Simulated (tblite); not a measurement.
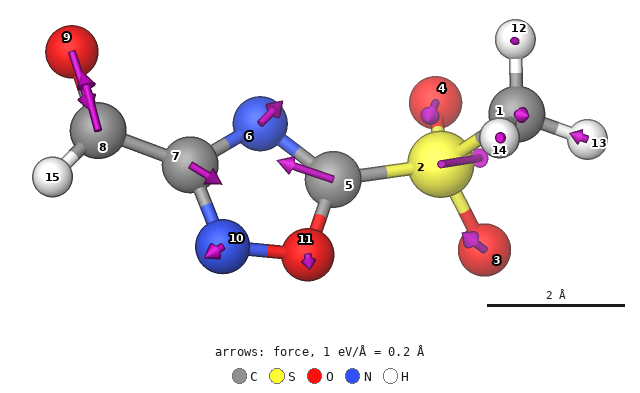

Starting geometry of C4H4N2O4S with the computed forces as purple arrows. The picture is a ball-and-stick view, seen at a tilt.

Computed with tblite 0.8.0, GFN2-xTB geometry optimisation, gas phase. 

**Is this structure relaxed? If not, where do the atoms go?**

It isn't relaxed: the largest force vector, on S2, is 7.36 eV/Å. The final displacements have little in common with the starting forces (cosine between the two patterns 0.10). The energy falls by 33.8 kcal/mol in 189 geometry steps. O9 moves most after the best rigid fit: 1.70 Å. Largest moves by element: O 1.70 Å, N 1.30 Å, H 0.99 Å, C 0.56 Å, S 0.44 Å. Among the contacts that change: S2–O4 1.518 → 1.429 Å, S2–C5 1.735 → 1.820 Å, C8–O9 1.272 → 1.195 Å, S2–O3 1.487 → 1.429 Å. Bond angles that change, for instance: O3–S2–O4 105.7° → 119.2°, C1–S2–C5 110.8° → 101.0°, O3–S2–C5 114.2° → 106.6°. Among other motions, torsion angles change about S2–C5 by about 90°, C1–S2 by about 30°.

The GFN2-xTB geometry optimisation behind this (15 atoms in its input) took 1.5 s of wall time on one thread of Arm Neoverse V1, with a peak memory of 0.18 GiB. The host was shared with other jobs.
